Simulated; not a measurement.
## Run report: NaSiHClF, single-point calculation

- system: NaSiHClF
- method: r2SCAN50/6-31G*, RKS, dispersion D3(BJ)

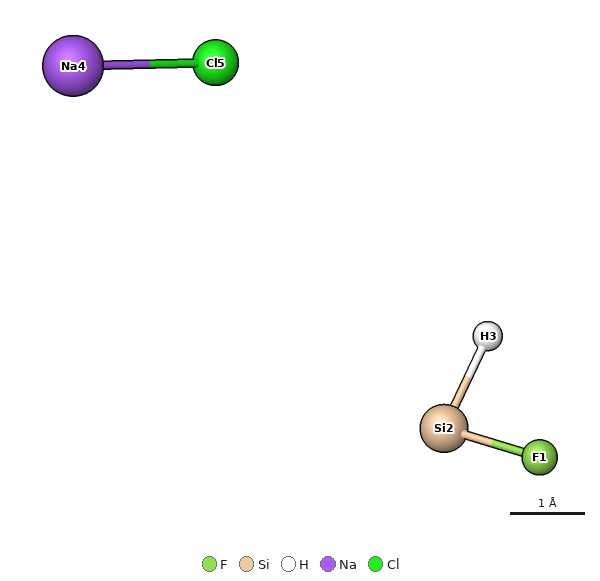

**Figure 1.** The input geometry (ball-and-stick view, seen at a tilt; atoms are numbered from 1 in the order of the input). Sticks mark near contacts. Bond lengths as drawn: Cl–Na 2.36 Å, F–Si 1.61 Å and H–Si 1.54 Å.

## Input file
```yaml
crystal:
  periodic: [false, false, false]
  atoms:
    - symbol: F
      position_ang: [-1.086530, 0.046000, -0.597900]
    - symbol: Si
      position_ang: [0.190470, 0.651000, 0.178200]
    - symbol: H
      position_ang: [0.896070, -0.697000, 0.419700]
    - symbol: Na
      position_ang: [-1.719090, 1.143870, 8.601680]
    - symbol: Cl
      position_ang: [-1.076090, -0.366560, 6.909320]
basis:
  gaussian:
    orbitals: "6-31G*"
hamiltonian:
  xc: {name: r2SCAN50}
  dispersion: d3bj
```

Machine: 1 thread of Intel Xeon @ 2.50GHz (Skylake/Cascade Lake), 189 GiB of memory available, shared host.

Command:
```bash
dft run input.yaml --threads 1 --pin off --max-ram 2610MiB --events-out events.jsonl --progress --plain --runs-dir runs
```

## What the program printed
```
Warning: the engine holds no damping parameters fitted to this dispersion correction and functional, so the run takes those fitted to r2scan50 beside the three-body term, which d3bj leaves out (hamiltonian.dispersion, under Limitations)
Functional definition: r2SCAN50
  name "r2SCAN50"
  parameter a = 0.5
  parameter k0 = 0.174
  parameter k1 = 0.065
  parameter a1 = 4.9479
  exchange = (1 - a)*r2scan_x(k0 = k0, k1 = k1, a1 = a1) + a*exact_x
  correlation = r2scan_c
647 factors; integrals over basis functions are off by at most 7.9e-4 eV
mean field evaluation 1: about -27542.4215 eV, gradient 3.2e1 eV
mean field evaluation 2: about -27542.7295 eV, gradient 3.5e1 eV
mean field evaluation 4: about -27544.7172 eV, gradient 6.5e-1 eV
mean field evaluation 8: about -27544.8564 eV, gradient 4.7e-2 eV
mean field evaluation 16: about -27544.8564 eV, gradient 8.3e-5 eV
mean field -27544.85639343 eV, -1012.2548018843 hartree, gradient 8.3e-5 eV, S^2 0.000000; 0 other end points of the search recorded, 0 dependent functions left out
reference -27544.85641183 eV, -1012.2548025607 hartree; 26, 26 occupied and 48, 48 virtual orbitals, 647 factors
Total energy: -27544.87445838 eV, -1012.2554657592 hartree
```

## Summary

```json
{"quantity": "outcome", "value": "converged"}
{"quantity": "total energy", "value": "−1012.255466 hartree"}
{"quantity": "SCF energy", "value": "−1012.254803 hartree"}
{"quantity": "dispersion energy", "value": "−0.000663 hartree"}
{"quantity": "basis functions", "value": "74"}
{"quantity": "SCF solution under orbital rotations", "value": "stable"}
{"quantity": "wall time", "value": "7.5 s"}
{"quantity": "peak memory", "value": "0.16 GiB"}
```

The program warns: the dispersion correction has no parameters fitted for this combination and takes those fitted for R2SCAN50.
